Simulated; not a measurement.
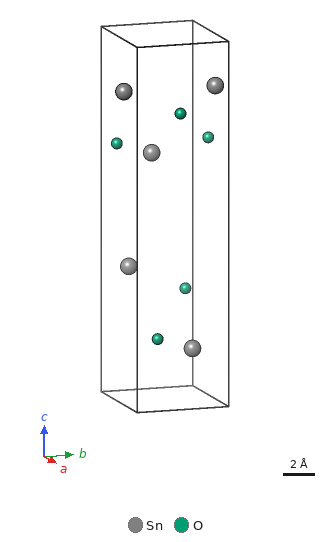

Fig. 1: The structure as given in the input (ball-and-stick view of the cell of the calculation, with the vacuum cut short, seen slightly off an axis).

# Run report: SnO, single-point calculation

The run: single-point calculation of SnO (slab, 8 atoms in the cell). Method and program: DFT, PBE, dispersion d3bj, plane waves, PAW, PAW set soft_1.

The run did not end well.

The input:
```yaml
crystal:
  lattice:
    - [7.44499632, 0.0, 0.0]
    - [0.0, 6.38026448, 0.0]
    - [0.0, 0.0, 43.13642487]
  atoms:
    - { symbol: Sn, position: [0.1289478484, 0.25, 0.3138154483] }
    - { symbol: Sn, position: [0.6289478484, 0.75, 0.1971365841] }
    - { symbol: O, position: [0.4310521516, 0.75, 0.2846288212] }
    - { symbol: O, position: [-0.0689478484, 0.25, 0.2263232112] }
    - { symbol: Sn, position: [-0.3710521516, 0.0, 0.6057268317] }
    - { symbol: Sn, position: [0.1289478484, 0.5, 0.4890479675] }
    - { symbol: O, position: [-0.0689478484, 0.5, 0.5765402046] }
    - { symbol: O, position: [-0.5689478484, 0.0, 0.5182345946] }
basis:
  ecutwfc: 420
kpoints:
  mp_grid: { grid: [7, 8, 1] }
hamiltonian:
  xc: pbe
  pseudopotentials: { kind: paw, paw: { folder: soft_1 } }
  dispersion: d3bj
scf:
  occupations: { method: gaussian, width: 0.05 }
  max_iter: 80
output:
  forces: true
  eigenvalues: true
efield:
  axis: 3
  dipole_correction: true
  ramp_width: 0.04
```

Machine: 2 threads of Arm Neoverse N1, 98 GiB of memory available, shared host.

Command:
```bash
dft run input.yaml --threads 2 --pin off --max-ram 6144MiB --backend cpu --events-out ev --progress --plain --runs-dir out
```

Log:
```
Engine: dft, aarch64-unknown-linux-gnu
Pseudopotentials: kind: paw
Pseudopotential: Sn, paw, valence charge 14, recommended cutoff 420 eV (normal), [file]
Pseudopotential: O, paw, valence charge 6, recommended cutoff 420 eV (normal), [file]
Functional definition: PBE
  parameter kappa = 0.804
  parameter beta = 0.06672455060314922
  exchange = pbe_x(kappa = kappa, mu = beta*pi^2/3)
  correlation = pbe_c(beta = beta)
Crystal: 8 atoms, lattice volume = 2049.025 Å³
Basis set: ecut = 420 eV, 40113 PW (Γ), exchange–correlation on 100×90×600 points (8 copies of the dense FFT grid, shifted against one another)
Bands: 48, of which v1, the nominal top of the filled ones, is band 40 counted from 1 (39 counted from 0)
Symmetry: 1 space group operations
k-points: 29 of 56 (time reversal used)
Non-local potential: Sn, projectors of the file, l = 0: 2, l = 1: 2, l = 2: 2, l = 3: 1
Non-local potential: O, projectors of the file, l = 0: 2, l = 1: 2, l = 2: 1
PAW form: soft (Blöchl's): semilocal exchange-correlation on the pseudo side does not see the compensation charge
PAW one-centre angular grid: Sn, 590 points (default); XC on 64 Gauss nodes
PAW one-centre angular grid: O, 110 points (default); XC on 64 Gauss nodes
Initial wavefunctions: pseudopotential atomic-orbital guess
Functional: x = pbe(κ = 0.804, μ = 0.2195149727645171), c = pbe(β = 0.06672455060314922)
SCF iter   1: F=—  HF=-26365.230695 eV  |F-HF|=—  |Δ(HF+E_count)|=         —  Δρ=5.64e-2  dr2=1.37e2  ethr=3.10e-3  p=-0.000 e·Å  D=-2.65e-8 V/Å  ΔV_dip=0.00 eV  dr2_dipole=1.44e-15  V_vac-E_F(+/−)=6.46/6.46 eV  ⟨swp⟩=3.9  Hψ=3725  notcnv=0
efield: sawtooth ramp at fractional position 0.8814 (placed from the atoms, in the widest stretch of the axis that holds none; the zero of the levels goes with the place), width 0.0400; the density the first Hamiltonian is built on has a dipole p = -0.000 e·Å; the dipole correction subtracts the counter field D = -2.65e-8 V/Å, which shifts the + side's vacuum level by +0.00 eV against the − side's; the planar-averaged density in the ramp window peaks in size at 3.0e-7 e/Å³
preconditioner: auto → Resta (q_TF=auto, 1.589 Å⁻¹)  ε∞=1.7  [insulator: Δε(μ)=5.168 eV  Ē_g=5.723 eV  σ=0.050 eV  W_gap=1.00  n_scr=144 (ndim 8)  ℏωp=4.6 eV  f_vac=0.714  D(μ)=0.00/eV (n_scr^D=0)  ε∞_Penn≈1.7  vacuum switching on, ρ_ref=2.4e-3 e/Å³]
SCF iter   2: F=—  HF=-26481.382478 eV  |F-HF|=—  |Δ(HF+E_count)|=    1.16e2  Δρ=1.50e-1  dr2=9.34e2  ethr=3.10e-3  p=-0.000 e·Å  D=-3.73e-6 V/Å  ΔV_dip=0.00 eV  dr2_dipole=3.73e-11  V_vac-E_F(+/−)=2.07/2.07 eV  ⟨swp⟩=11.8  Hψ=5268  notcnv=0  defer=163  recentre
SCF iter   3: F=—  HF=-26340.728411 eV  |F-HF|=—  |Δ(HF+E_count)|=    1.41e2  Δρ=2.96e-2  dr2=6.18e1  ethr=3.10e-3  p=-0.000 e·Å  D=-1.47e-6 V/Å  ΔV_dip=0.00 eV  dr2_dipole=1.57e-11  V_vac-E_F(+/−)=4.61/4.61 eV  ⟨swp⟩=5.6  Hψ=4246  notcnv=0
SCF iter   4: F=—  HF=-26337.456753 eV  |F-HF|=—  |Δ(HF+E_count)|=    3.27e0  Δρ=2.25e-2  dr2=4.08e1  ethr=3.10e-3  p=-0.000 e·Å  D=-1.70e-6 V/Å  ΔV_dip=0.00 eV  dr2_dipole=6.54e-10  V_vac-E_F(+/−)=4.29/4.29 eV  ⟨swp⟩=1.7  Hψ=1680  notcnv=0
SCF iter   5: F=—  HF=-26338.844895 eV  |F-HF|=—  |Δ(HF+E_count)|=    1.39e0  Δρ=3.39e-2  dr2=6.05e1  ethr=3.10e-3  p=0.000 e·Å  D=2.83e-5 V/Å  ΔV_dip=-0.00 eV  dr2_dipole=2.91e-8  V_vac-E_F(+/−)=4.43/4.43 eV  ⟨swp⟩=2.0  Hψ=2436  notcnv=0
SCF iter   6: F=—  HF=-26334.989214 eV  |F-HF|=—  |Δ(HF+E_count)|=    3.86e0  Δρ=4.62e-2  dr2=8.33e1  ethr=3.10e-3  p=0.000 e·Å  D=7.68e-6 V/Å  ΔV_dip=-0.00 eV  dr2_dipole=7.41e-6  V_vac-E_F(+/−)=3.72/3.72 eV  ⟨swp⟩=3.5  Hψ=2451  notcnv=0
SCF iter   7: F=—  HF=-26334.201592 eV  |F-HF|=—  |Δ(HF+E_count)|=   7.88e-1  Δρ=5.06e-3  dr2=4.83e-1  ethr=3.10e-3  p=-0.000 e·Å  D=-1.14e-5 V/Å  ΔV_dip=0.00 eV  dr2_dipole=2.15e-5  V_vac-E_F(+/−)=3.84/3.84 eV  ⟨swp⟩=1.0  Hψ=1624  notcnv=0
SCF iter   8: F=—  HF=-26336.291749 eV  |F-HF|=—  |Δ(HF+E_count)|=    2.09e0  Δρ=2.93e-2  dr2=4.28e1  ethr=6.04e-4  p=0.003 e·Å  D=2.43e-4 V/Å  ΔV_dip=-0.01 eV  dr2_dipole=3.33e-5  V_vac-E_F(+/−)=4.11/4.12 eV  ⟨swp⟩=4.9  Hψ=4037  notcnv=0  recentre
SCF iter   9: F=—  HF=-26336.017685 eV  |F-HF|=—  |Δ(HF+E_count)|=   2.74e-1  Δρ=6.58e-2  dr2=1.90e2  ethr=6.04e-4  p=0.002 e·Å  D=1.59e-4 V/Å  ΔV_dip=-0.01 eV  dr2_dipole=6.47e-4  V_vac-E_F(+/−)=3.63/3.64 eV  ⟨swp⟩=4.8  Hψ=3915  notcnv=0
SCF iter  10: F=—  HF=-26334.455798 eV  |F-HF|=—  |Δ(HF+E_count)|=    1.56e0  Δρ=1.67e-2  dr2=1.28e1  ethr=6.04e-4  p=-0.005 e·Å  D=-4.65e-4 V/Å  ΔV_dip=0.02 eV  dr2_dipole=7.88e-4  V_vac-E_F(+/−)=3.95/3.93 eV  ⟨swp⟩=3.8  Hψ=2702  notcnv=0
```

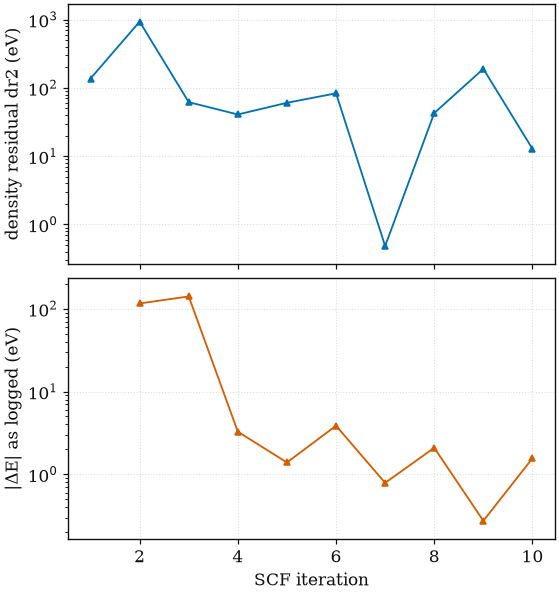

Fig. 2: Convergence of the self-consistent field: density residual dr2 and size of the energy change against the SCF iteration. The run ended after 10 iterations.

Outcome:

```json
{"quantity": "outcome", "value": "stopped at the time limit"}
{"quantity": "wall time", "value": "4 min (CPU time 7.9 min)"}
{"quantity": "peak memory", "value": "2.7 GiB"}
```

Diagnosis:

The input was spoiled on purpose: a lattice typed in bohr (`crystal.lattice`). Numbers in bohr are read as ångström, so the cell is 1.89 times too large and the atoms hardly bond. The run was cut off by its time limit, so the output is incomplete.
